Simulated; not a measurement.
# Cl on Ni(111): change of the work function

Aim: the work function of Ni(111) at several coverages of Cl (hcp site), and the dipole that each adsorbate carries.

Program: an electronic-structure code. Level of theory: plane-wave DFT, PBE, built-in PAW, in the first sound run; inputs show where later runs differ. Results are calculated unless marked as measured.

## 1. Set-up

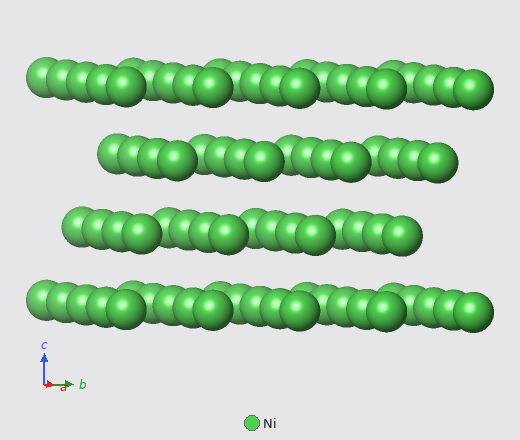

The starting structure, seen from the side, with the c axis up (nickel green). 4×4×1 cells are drawn. Some periodic images of atoms are drawn too.

The cell holds 4 atoms: 4 Ni. Its edges and angles: a = 2.489 Å, b = 2.489 Å, c = 24.097 Å, α = 90.0°, β = 90.0°, γ = 60.0°. Vacuum lies along c.

## 2. The clean slab

The bare slab comes first, as the zero from which every change is counted. The two lowest layers are held at bulk places and the upper ones relax. The dipole correction removes the false field that a one-sided slab makes across the periodic vacuum, so each face gets a flat vacuum level of its own.

File input.yaml:

```yaml
crystal:
  lattice:
    - [2.4890158698, 0.0, 0.0]
    - [1.2445079349, 2.1555509736, 0.0]
    - [0.0, 0.0, 24.0968188426]
  atoms:
    - { symbol: Ni, position: [0.0, 0.0, 0.3734932839], spin: 0.7 }
    - { symbol: Ni, position: [0.3333333333, 0.3333333333, 0.4578310946], spin: 0.7 }
    - { symbol: Ni, position: [0.6666666667, 0.6666666667, 0.5421689054], spin: 0.7 }
    - { symbol: Ni, position: [0.0, 0.0, 0.6265067161], spin: 0.7 }
magnetization:
  spin_polarized: true
kpoints:
  mp_grid: { grid: [14, 14, 1] }
hamiltonian:
  xc: pbe
scf:
  occupations: { method: fermi_dirac, width: 0.1 }
  convergence: { dr2_threshold: 1.0e-08 }
efield:
  axis: 3
  dipole_correction: true
  ramp_position: 0.97
  ramp_width: 0.06
relax:
  f_tol: 0.02
  max_steps: 60
  constraints: [{ sites: [0, 1] }]
output:
  write_potential: true
  write_density: true
  volumetric_format: npy
```

On the command line:

```bash
$ dft run input.yaml --threads 4 --pin off --max-ram 12288MiB --backend cpu --events-out ev --progress --plain --runs-dir out
```

Numbers of over 12 decimals in the logs are rounded to 6 here.

The log of the run:

```text
Engine: dft, aarch64-unknown-linux-gnu
Pseudopotentials: kind: paw
Pseudopotential: Ni, paw, valence charge 18, recommended cutoff 420 eV (normal), Ni.paw
Functional definition: PBE
  parameter kappa = 0.804
  parameter beta = 0.066725
  exchange = pbe_x(kappa = kappa, mu = beta*pi^2/3)
  correlation = pbe_c(beta = beta)
Crystal: 4 atoms, lattice volume = 129.284 Å³
Basis set: ecut = 420 eV, 2439 PW (Γ), exchange–correlation on 36×36×324 points (8 copies of the dense FFT grid, shifted against one another)
Bands: 45, of which v1, the nominal top of the filled ones, is band 36 counted from 1 (35 counted from 0)
Symmetry: 6 space group operations
k-points: 24 of 196 (time reversal used)
Non-local potential: Ni, projectors of the file, l = 0: 3, l = 1: 2, l = 2: 3, l = 3: 1
PAW form: soft (Blöchl's): semilocal exchange-correlation on the pseudo side does not see the compensation charge
PAW one-centre angular grid: Ni, 590 points (default); XC on 64 Gauss nodes
Initial density: superposition of atomic densities (neutral atoms: chi_scale 0, normalization atom)
Starting moments: Σ|m| = 2.8 μB on 4 of 4 sites
Initial wavefunctions: pseudopotential atomic-orbital guess
Functional: x = pbe(κ = 0.804, μ = 0.219515), c = pbe(β = 0.066725)
SCF iter   1: F=—  HF=-23353.951467 eV  |F-HF|=—  |Δ(HF+E_count)|=         —  Δρ=2.85e-2 (↑1.10e-2 ↓2.85e-2)  dr2=2.68e0  dr2_m=2.61e-1  M=2.977 μB ∫|m|=3.128 μB  β_m=1.00  ethr=3.10e-3  p=0.000 e·Å  D=3.58e-13 V/Å  ΔV_dip=-0.00 eV  dr2_dipole=2.68e-7  V_vac-E_F(+/−)=7.25/7.25 eV  ⟨swp⟩=11.4  Hψ=11064  notcnv=0  defer=16
Mixer restart at iter 1: flushing history
efield: sawtooth ramp at fractional position 0.9700 (set: `efield.ramp_position`, or a place that a band, a saddle search or an elastic batch's reference lends), width 0.0600; the density the first Hamiltonian is built on has a dipole p = 0.000 e·Å; the dipole correction subtracts the counter field D = 3.58e-13 V/Å, which shifts the + side's vacuum level by -0.00 eV against the − side's; the planar-averaged density in the ramp window peaks in size at 7.6e-6 e/Å³
preconditioner: auto → LDOS  [metal: Δε(μ)=0.028 eV  Ē_g=7.188 eV  σ=0.100 eV  W_gap=0.07  n_scr=18 (ndim 8)  ℏωp=20.7 eV  f_vac=0.604  D(μ)=7.98/eV (n_scr^D=102)]
spin=Collinear: LDOS preconditioning applied to the charge; magnetization (m = ρ↑ − ρ↓) channel mixes plain (no charge-response kernel on spin).
SCF iter   2: F=—  HF=-23354.536902 eV  |F-HF|=—  |Δ(HF+E_count)|=   5.85e-1  Δρ=1.19e-2 (↑1.19e-2 ↓9.64e-3)  dr2=4.67e-1  dr2_m=4.72e-3  M=2.910 μB ∫|m|=3.210 μB  β_m=0.32  ethr=3.10e-3  p=0.000 e·Å  D=1.06e-5 V/Å  ΔV_dip=-0.00 eV  dr2_dipole=4.92e-8  V_vac-E_F(+/−)=6.42/6.42 eV  ⟨swp⟩=2.6  Hψ=3776  notcnv=0  defer=43
density mixer auto → msr1: a metal under ldos (density of states about μ 3.83 of a free-electron gas's, 18 screened modes)
SCF iter   3: F=—  HF=-23355.892028 eV  |F-HF|=—  |Δ(HF+E_count)|=    1.36e0  Δρ=6.15e-3 (↑6.15e-3 ↓5.14e-3)  dr2=1.19e-1  dr2_m=4.38e-3  M=2.898 μB ∫|m|=3.229 μB  β_m=0.52  ethr=6.49e-4  p=-0.000 e·Å  D=-4.49e-7 V/Å  ΔV_dip=0.00 eV  dr2_dipole=6.74e-9  V_vac-E_F(+/−)=5.98/5.98 eV  ⟨swp⟩=3.0  Hψ=3603  notcnv=0  defer=44
SCF iter   4: F=—  HF=-23357.382694 eV  |F-HF|=—  |Δ(HF+E_count)|=         —  Δρ=6.67e-3 (↑4.31e-3 ↓6.67e-3)  dr2=1.00e-1  dr2_m=2.96e-3  M=2.797 μB ∫|m|=3.188 μB  β_m=0.52  ethr=1.66e-4  p=-0.000 e·Å  D=-2.92e-6 V/Å  ΔV_dip=0.00 eV  dr2_dipole=2.50e-10  V_vac-E_F(+/−)=5.42/5.42 eV  ⟨swp⟩=3.6  Hψ=4862  notcnv=0  defer=46
SCF iter   5: F=—  HF=-23357.643224 eV  |F-HF|=—  |Δ(HF+E_count)|=   2.61e-1  Δρ=4.67e-3 (↑1.51e-3 ↓4.67e-3)  dr2=3.11e-2  dr2_m=4.46e-3  M=2.719 μB ∫|m|=3.115 μB  β_m=0.76  ethr=1.39e-4  p=-0.000 e·Å  D=-3.64e-6 V/Å  ΔV_dip=0.00 eV  dr2_dipole=4.69e-10  V_vac-E_F(+/−)=5.24/5.24 eV  ⟨swp⟩=2.3  Hψ=3469  notcnv=0  defer=48
SCF iter   6: F=—  HF=-23357.697632 eV  |F-HF|=—  |Δ(HF+E_count)|=   5.44e-2  Δρ=2.76e-3 (↑1.29e-3 ↓2.76e-3)  dr2=1.18e-2  dr2_m=1.15e-3  M=2.657 μB ∫|m|=3.052 μB  β_m=0.84  ethr=4.33e-5  p=0.000 e·Å  D=2.88e-6 V/Å  ΔV_dip=-0.00 eV  dr2_dipole=8.36e-9  V_vac-E_F(+/−)=5.15/5.15 eV  ⟨swp⟩=2.2  Hψ=3541  notcnv=0  defer=49
SCF iter   7: F=—  HF=-23357.697929 eV  |F-HF|=—  |Δ(HF+E_count)|=   2.98e-4  Δρ=2.23e-3 (↑1.43e-3 ↓2.23e-3)  dr2=9.75e-3  dr2_m=3.94e-4  M=2.651 μB ∫|m|=3.047 μB  β_m=0.69  ethr=1.64e-5  p=-0.000 e·Å  D=-8.57e-6 V/Å  ΔV_dip=0.00 eV  dr2_dipole=2.23e-8  V_vac-E_F(+/−)=5.06/5.06 eV  ⟨swp⟩=2.5  Hψ=4469  notcnv=0  defer=56
SCF iter   8: F=—  HF=-23357.696839 eV  |F-HF|=—  |Δ(HF+E_count)|=   1.09e-3  Δρ=4.63e-4 (↑1.58e-4 ↓4.63e-4)  dr2=2.68e-4  dr2_m=3.35e-5  M=2.651 μB ∫|m|=3.048 μB  β_m=0.70  ethr=1.35e-5  p=0.000 e·Å  D=2.07e-6 V/Å  ΔV_dip=-0.00 eV  dr2_dipole=2.40e-10  V_vac-E_F(+/−)=5.09/5.09 eV  ⟨swp⟩=2.0  Hψ=3208  notcnv=0  defer=54
SCF iter   9: F=—  HF=-23357.696835 eV  |F-HF|=—  |Δ(HF+E_count)|=   4.00e-6  Δρ=8.51e-5 (↑8.51e-5 ↓7.74e-5)  dr2=2.16e-5  dr2_m=6.01e-6  M=2.652 μB ∫|m|=3.050 μB  β_m=0.64  ethr=3.72e-7  p=-0.000 e·Å  D=-4.05e-6 V/Å  ΔV_dip=0.00 eV  dr2_dipole=1.23e-9  V_vac-E_F(+/−)=5.09/5.09 eV  ⟨swp⟩=3.4  Hψ=4841  notcnv=0  defer=54
SCF iter  10: F=—  HF=-23357.696830 eV  |F-HF|=—  |Δ(HF+E_count)|=   4.86e-6  Δρ=4.34e-5 (↑4.34e-5 ↓3.18e-5)  dr2=3.73e-6  dr2_m=5.67e-7  M=2.651 μB ∫|m|=3.050 μB  β_m=0.79  ethr=3.00e-8  p=0.000 e·Å  D=2.81e-6 V/Å  ΔV_dip=-0.00 eV  dr2_dipole=4.56e-8  V_vac-E_F(+/−)=5.08/5.08 eV  ⟨swp⟩=2.0  Hψ=3088  notcnv=0  defer=54
SCF iter  11: F=—  HF=-23357.696831 eV  |F-HF|=—  |Δ(HF+E_count)|=   1.16e-6  Δρ=2.39e-5 (↑2.01e-5 ↓2.39e-5)  dr2=1.16e-6  dr2_m=1.65e-7  M=2.651 μB ∫|m|=3.051 μB  β_m=0.79  ethr=5.18e-9  p=-0.000 e·Å  D=-5.80e-6 V/Å  ΔV_dip=0.00 eV  dr2_dipole=3.00e-8  V_vac-E_F(+/−)=5.08/5.08 eV  ⟨swp⟩=2.2  Hψ=3013  notcnv=0  defer=54
SCF iter  12: F=—  HF=-23357.696832 eV  |F-HF|=—  |Δ(HF+E_count)|=   4.70e-7  Δρ=1.60e-5 (↑1.17e-5 ↓1.60e-5)  dr2=6.14e-7  dr2_m=6.59e-8  M=2.651 μB ∫|m|=3.051 μB  β_m=0.64  ethr=1.61e-9  p=0.000 e·Å  D=9.63e-6 V/Å  ΔV_dip=-0.00 eV  dr2_dipole=4.79e-8  V_vac-E_F(+/−)=5.08/5.08 eV  ⟨swp⟩=2.0  Hψ=3486  notcnv=0  defer=54
SCF iter  13: F=—  HF=-23357.696832 eV  |F-HF|=—  |Δ(HF+E_count)|=   1.15e-7  Δρ=6.86e-6 (↑4.57e-6 ↓6.86e-6)  dr2=7.69e-8  dr2_m=1.63e-8  M=2.651 μB ∫|m|=3.051 μB  β_m=0.64  ethr=8.53e-10  p=-0.000 e·Å  D=-3.20e-6 V/Å  ΔV_dip=0.00 eV  dr2_dipole=3.09e-10  V_vac-E_F(+/−)=5.08/5.08 eV  ⟨swp⟩=2.4  Hψ=3689  notcnv=0  defer=54
[...]
density mixer auto → msr1: a metal under ldos (density of states about μ 3.53 of a free-electron gas's, 18 screened modes)
SCF iter   3: F=—  HF=-23357.698720 eV  |F-HF|=—  |Δ(HF+E_count)|=   3.40e-6  Δρ=3.52e-4 (↑3.52e-4 ↓2.21e-4)  dr2=1.73e-4  dr2_m=3.61e-5  M=2.651 μB ∫|m|=3.049 μB  β_m=0.43  ethr=1.06e-6  p=0.001 e·Å  D=1.02e-3 V/Å  ΔV_dip=-0.02 eV  dr2_dipole=3.27e-5  V_vac-E_F(+/−)=5.05/5.08 eV  ⟨swp⟩=1.8  Hψ=2754  notcnv=0  defer=59
SCF iter   4: F=—  HF=-23357.698767 eV  |F-HF|=—  |Δ(HF+E_count)|=   4.68e-5  Δρ=1.69e-4 (↑1.69e-4 ↓1.46e-4)  dr2=3.30e-5  dr2_m=1.78e-5  M=2.650 μB ∫|m|=3.048 μB  β_m=0.46  ethr=2.41e-7  p=0.001 e·Å  D=7.87e-4 V/Å  ΔV_dip=-0.02 eV  dr2_dipole=2.00e-7  V_vac-E_F(+/−)=5.06/5.08 eV  ⟨swp⟩=1.5  Hψ=2432  notcnv=0  defer=59
SCF iter   5: F=—  HF=-23357.698781 eV  |F-HF|=—  |Δ(HF+E_count)|=   1.43e-5  Δρ=7.07e-5 (↑5.42e-5 ↓7.07e-5)  dr2=4.46e-6  dr2_m=4.09e-6  M=2.649 μB ∫|m|=3.047 μB  β_m=0.65  ethr=4.58e-8  p=0.000 e·Å  D=5.53e-4 V/Å  ΔV_dip=-0.01 eV  dr2_dipole=9.37e-7  V_vac-E_F(+/−)=5.07/5.08 eV  ⟨swp⟩=2.1  Hψ=3732  notcnv=0  defer=59
SCF iter   6: F=—  HF=-23357.698788 eV  |F-HF|=—  |Δ(HF+E_count)|=   6.35e-6  Δρ=4.67e-5 (↑4.47e-5 ↓4.67e-5)  dr2=6.49e-6  dr2_m=6.28e-7  M=2.648 μB ∫|m|=3.046 μB  β_m=0.58  ethr=6.20e-9  p=0.000 e·Å  D=4.05e-4 V/Å  ΔV_dip=-0.01 eV  dr2_dipole=1.03e-7  V_vac-E_F(+/−)=5.07/5.08 eV  ⟨swp⟩=3.0  Hψ=4471  notcnv=0  defer=59
SCF iter   7: F=—  HF=-23357.698787 eV  |F-HF|=—  |Δ(HF+E_count)|=   2.13e-7  Δρ=2.57e-5 (↑2.57e-5 ↓1.30e-5)  dr2=2.83e-6  dr2_m=2.07e-7  M=2.648 μB ∫|m|=3.046 μB  β_m=0.52  ethr=6.20e-9  p=0.000 e·Å  D=3.38e-4 V/Å  ΔV_dip=-0.01 eV  dr2_dipole=1.00e-6  V_vac-E_F(+/−)=5.07/5.08 eV  ⟨swp⟩=2.2  Hψ=3796  notcnv=0  defer=59
SCF iter   8: F=—  HF=-23357.698787 eV  |F-HF|=—  |Δ(HF+E_count)|=   2.08e-7  Δρ=1.12e-5 (↑8.71e-6 ↓1.12e-5)  dr2=8.43e-8  dr2_m=1.05e-7  M=2.648 μB ∫|m|=3.046 μB  β_m=0.76  ethr=3.93e-9  p=0.000 e·Å  D=3.54e-4 V/Å  ΔV_dip=-0.01 eV  dr2_dipole=2.00e-8  V_vac-E_F(+/−)=5.07/5.08 eV  ⟨swp⟩=2.5  Hψ=3032  notcnv=0  defer=59
SCF iter   9: F=—  HF=-23357.698787 eV  |F-HF|=—  |Δ(HF+E_count)|=   2.14e-7  Δρ=7.71e-6 (↑4.51e-6 ↓7.71e-6)  dr2=2.79e-7  dr2_m=1.08e-8  M=2.648 μB ∫|m|=3.046 μB  β_m=0.76  ethr=1.17e-10  p=0.000 e·Å  D=3.53e-4 V/Å  ΔV_dip=-0.01 eV  dr2_dipole=2.65e-8  V_vac-E_F(+/−)=5.07/5.08 eV  ⟨swp⟩=3.4  Hψ=4803  notcnv=0  defer=59
SCF iter  10: F=—  HF=-23357.698787 eV  |F-HF|=—  |Δ(HF+E_count)|=   2.90e-8  Δρ=3.26e-6 (↑1.81e-6 ↓3.26e-6)  dr2=2.13e-8  dr2_m=2.54e-9  M=2.648 μB ∫|m|=3.045 μB  β_m=0.67  ethr=1.17e-10  p=0.000 e·Å  D=3.52e-4 V/Å  ΔV_dip=-0.01 eV  dr2_dipole=8.48e-10  V_vac-E_F(+/−)=5.07/5.08 eV  ⟨swp⟩=2.3  Hψ=3664  notcnv=0  defer=59
SCF iter  11: F=—  HF=-23357.698787 eV  |F-HF|=—  |Δ(HF+E_count)|=   2.86e-9  Δρ=1.20e-6 (↑1.20e-6 ↓1.14e-6)  dr2=3.22e-9  dr2_m=5.02e-10  M=2.648 μB ∫|m|=3.045 μB  β_m=0.62  ethr=2.96e-11  p=0.000 e·Å  D=3.51e-4 V/Å  ΔV_dip=-0.01 eV  dr2_dipole=2.06e-10  V_vac-E_F(+/−)=5.07/5.08 eV  ⟨swp⟩=2.1  Hψ=3249  notcnv=0  defer=59
SCF iter  12: F=—  HF=-23357.698787 eV  |F-HF|=—  |Δ(HF+E_count)|=  5.89e-10  Δρ=6.71e-7 (↑6.71e-7 ↓3.36e-7)  dr2=9.99e-10  dr2_m=2.48e-10  M=2.648 μB ∫|m|=3.045 μB  β_m=0.72  ethr=4.47e-12  p=0.000 e·Å  D=3.52e-4 V/Å  ΔV_dip=-0.01 eV  dr2_dipole=8.88e-11  V_vac-E_F(+/−)=5.07/5.08 eV  ⟨swp⟩=2.0  Hψ=3086  notcnv=0  defer=59
SCF iter  13: F=—  HF=-23357.698787 eV  |F-HF|=—  |Δ(HF+E_count)|=  9.71e-10  Δρ=1.80e-6 (↑4.06e-7 ↓1.80e-6)  dr2=1.32e-8  dr2_m=1.04e-9  M=2.648 μB ∫|m|=3.045 μB  β_m=0.68  ethr=1.39e-12  p=0.000 e·Å  D=3.53e-4 V/Å  ΔV_dip=-0.01 eV  dr2_dipole=3.02e-9  V_vac-E_F(+/−)=5.07/5.08 eV  ⟨swp⟩=2.1  Hψ=3229  notcnv=0  defer=59
SCF iter  14: F=-23357.698787 eV  HF=-23357.698787 eV  |F-HF|=6.43e-9  |Δ(HF+E_count)|=  4.37e-11  Δρ=8.49e-7 (↑2.72e-7 ↓8.49e-7)  dr2=5.26e-9  dr2_m=1.17e-10  M=2.648 μB ∫|m|=3.045 μB  ethr=1.39e-12  p=0.000 e·Å  D=3.54e-4 V/Å  ΔV_dip=-0.01 eV  dr2_dipole=1.76e-9  V_vac-E_F(+/−)=5.07/5.08 eV  ⟨swp⟩=6.1  Hψ=12994  notcnv=0
SCF 3 converged in 14 iterations: F = -23357.698787 eV  dr2 = 5.26e-9
relax step   3: F+E_penalty+E_count = -23357.69878746 eV  Δ(F+E_penalty+E_count) = -6.585e-4 eV  max|allowed force component| = 2.327e-3 eV/Å  Δτ_max = 0.0186 Å  (14 SCF iters, accepted)
NSCF: frozen V_eff on 24 k-points
the band table was solved once a step of the walk had ended and its energy, with any forces and stress, was formed, with the checks that follow a solve (11863 applications of the Hamiltonian). They found nothing against the state; the energy, forces and stress were not computed again (output.eigenvalues in the input reference)
WARN: The output density's exchange-correlation potential varies sharply where the density is thin. Do not read a vacuum level from v_tot or v_xc, or from such a field of the output density. On a cell that repeats whose density bears no net charge and no dipole along the vacuum's axis use v_es (v_loc + v_h of the components); under efield.dipole_correction with no amplitude use v_es + v_field, which holds any externa [...]
SCF converged after 14 iterations
Magnetization: 2.6476 μB (37.3238 up, 34.6762 down)
Absolute magnetization: 3.0485 μB (∫|ρ↑−ρ↓|, with the PAW one-centre terms)
Spin contamination: 0.0394 ħ² per cell (⟨S²⟩ above its minimum at these occupations)
Per-site moments (μB) at R_I (Å): [(0.700344, 1.026719), (0.705553, 1.024513), (0.706676, 1.018005), (0.701899, 1.018005)]
Free energy (F): -23357.698787 eV
Harris-Foulkes:  -23357.698787 eV  (|F-HF|=6.43e-9)
Internal energy: -23357.465081 eV  (E = F + TS)
E sigma→0 (E₀):  -23357.581934 eV
Entropy (-TS):   -0.233707 eV (-58.427 meV/atom)
Fermi energy:    2.806513 eV
Dipole field:    D = 0.000424 V/Å  (p = 0.000303 e·Å, saw-weighted, corrected)
Work function:   Φ+ = 5.0736 eV   Φ− = 5.0838 eV
Levels:          The Fermi level and band energies are counted from a zero that moves with the ramp; work functions are not
--- Per-component energies (eV) ---
  E_band       = -2233.166172
  E_kinetic    = 1126.080838
  E_local      = -172522.507101  (includes V_loc(G=0)·N_el)
  E_nonlocal   = 2547.378436
  E_hartree    = 84578.645040
  E_xc         = -336.323427
  E_vxc        = -433.414994  (∫ρ·V_xc dr)
  E_paw        = -6522.791320  (= ΣΔE_a)
  E_vpaw       = -2107.992039  (= ΣTr[D̂ρ^β])
  E_aug_tail   = 0.002093  (compensation charges beyond the density's cutoff)
  E_efield     = 0.000000  (sawtooth field / dipole correction)
  E_vefield    = 0.000298  (∫n·V_field dr)
  E_ewald      = 67772.050359
  E_smearing   = -0.233707  (= −TS)
  E_closure    = 0.000000  (closes the sum)
  Σ components = -23357.698787   (vs F -23357.698787, Δ=0.00e0)
--- Forces (eV/Å), atoms counted from 1 ---
  atom   1  Ni    -0.00000000    -0.00000000     0.13755120
  atom   2  Ni    -0.00000000     0.00000000    -0.13840425
  atom   3  Ni     0.00000000    -0.00000000    -0.00149752
  atom   4  Ni     0.00000000     0.00000000     0.00232721
  max |Σ_I F_I| component: 2.34e-5 eV/Å
--- Band table (eV; the first three rows and the last of 48) ---
  k-point 0 ↑: bands = [... 32 lower, 1.5022, 1.6487, 1.6487, 2.0184, 2.0184, 2.1286, 2.1794, 2.1794, ... 5 higher]
  k-point 1 ↑: bands = [... 32 lower, 1.4557, 1.5677, 1.6626, 1.7385, 1.8502, 2.0166, 2.1824, 2.6865, ... 5 higher]
  k-point 2 ↑: bands = [... 32 lower, 1.2710, 1.3926, 1.5085, 1.6714, 2.0117, 2.0714, 2.1896, 3.3971, ... 5 higher]
  k-point 23 ↓: bands = [... 32 lower, 2.7302, 2.8465, 2.9036, 2.9447, 7.1748, 7.5194, 8.0700, 8.6853, ... 5 higher]
--- Relaxed structure (3 steps of the walk, 3 accepted, 0 SCFs on fresh bases) ---
  F+E_penalty+E_count = -23357.69878746 eV   max|allowed force component| = 2.327e-3 eV/Å
  atoms:
    - { symbol: Ni, position: [0.0, 0.0, 0.373493] }
    - { symbol: Ni, position: [0.333333, 0.333333, 0.4578310946] }
    - { symbol: Ni, position: [0.666667, 0.666667, 0.541897] }
    - { symbol: Ni, position: [0, 0, 0.625159] }
```

The job ended after 40 s (4 threads of Arm Neoverse V1, shared host; peak memory 0.55 GiB; 2.6 min of CPU time).

The steps of the relaxation:

```tsv
step	energy less that of the first step (eV)	largest force component (eV/Å)
1	0.0000	0.1401
2	-0.0013	0.0830
3	-0.0020	0.0023
```

The run keeps the 6 symmetry operations that it works with, so distortions that break them were not tested.

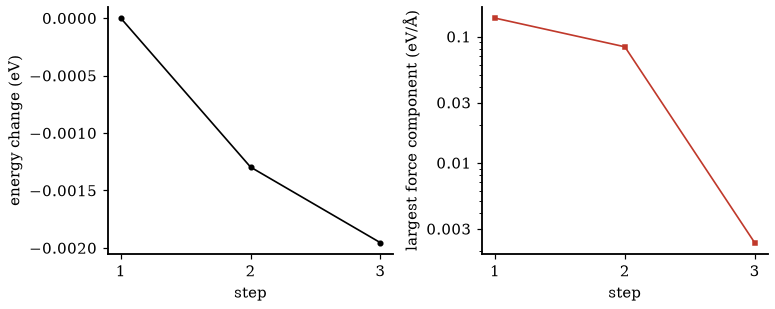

Energy and largest force along the relaxation.

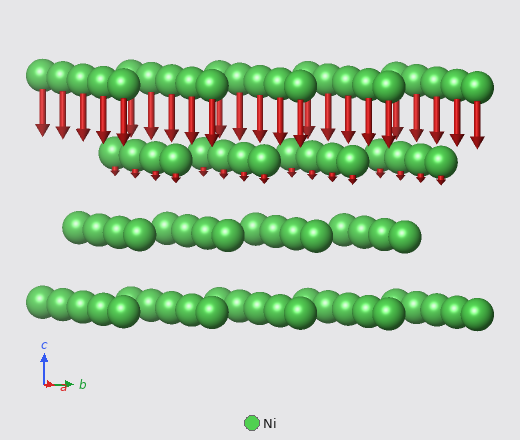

Displacements in the relaxation, exaggerated; the longest in the cell stands for 0.03 Å. 4×4×1 cells are drawn. Some periodic images of atoms are drawn too.

The atoms that moved most (Å):

```tsv
atom	dx	dy	dz	length
Ni4	0.000	0.000	-0.032	0.032
Ni3	0.000	0.000	-0.007	0.007
```

Final coordinates:

```cif
data_structure
_symmetry_space_group_name_H-M 'P 1'
_symmetry_Int_Tables_number 1
_cell_length_a 2.4890
_cell_length_b 2.4890
_cell_length_c 24.0968
_cell_angle_alpha 90.000
_cell_angle_beta 90.000
_cell_angle_gamma 60.000
_cell_volume 129.28
loop_
_atom_site_label
_atom_site_type_symbol
_atom_site_fract_x
_atom_site_fract_y
_atom_site_fract_z
_atom_site_occupancy
Ni1 Ni 0.00000 0.00000 0.37349 1
Ni2 Ni 0.33333 0.33333 0.45783 1
Ni3 Ni 0.66667 0.66667 0.54190 1
Ni4 Ni 0.00000 0.00000 0.62516 1
```

Numbers from this step:

```
energy at zero smearing   : -23357.5819 eV
total moment              : 2.648 μB
site moments              : 0.7003, 0.7056, 0.7067, 0.7019 μB
work function, upper face : 5.074 eV
dipole along the normal   : 3.03e-4 e·Å
```

Running mean over 2.032 Å of the planar mean; the ramp of the sawtooth is left out. Table of electron's electrostatic potential energy less the Fermi level by z:

```tsv
z (Å)	electron's electrostatic potential energy less the Fermi level (eV)
3	5.08
4	5.08
5	5.08
6	5.03
7	4.40
8	-3.19
9	-10.0
10	-10.3
11	-10.4
12	-10.5
13	-10.4
14	-10.6
15	-10.2
16	-3.99
17	4.26
18	5.02
19	5.07
20	5.07
21	5.07
```

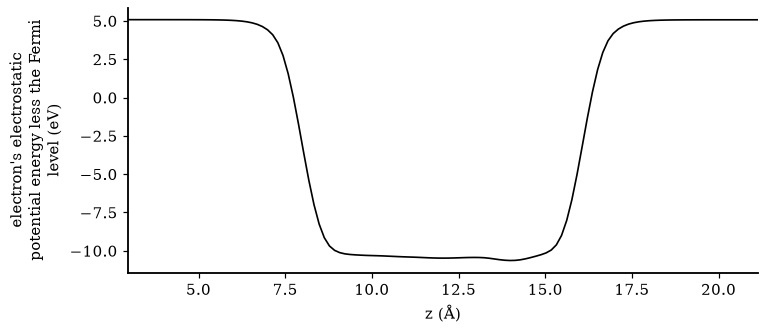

Electron's electrostatic potential energy less the Fermi level, plotted against z.

(Continued in part 2 of 7.)

[Logs are printed without paths, hosts, clocks, repeated set-up lines and the standing remarks that a program may print on its own settings, such as how far it seeks lower states.]

[Hosts, paths, dates, database ids (printed as entryN), source tags and the programs' standing remarks are cut or masked in the printed files.]

[Maps of the electrostatic potential energy from the program leave out the sawtooth potential of an applied field or a dipole correction, so their vacuum need not be flat; planar profiles and work functions include it.]
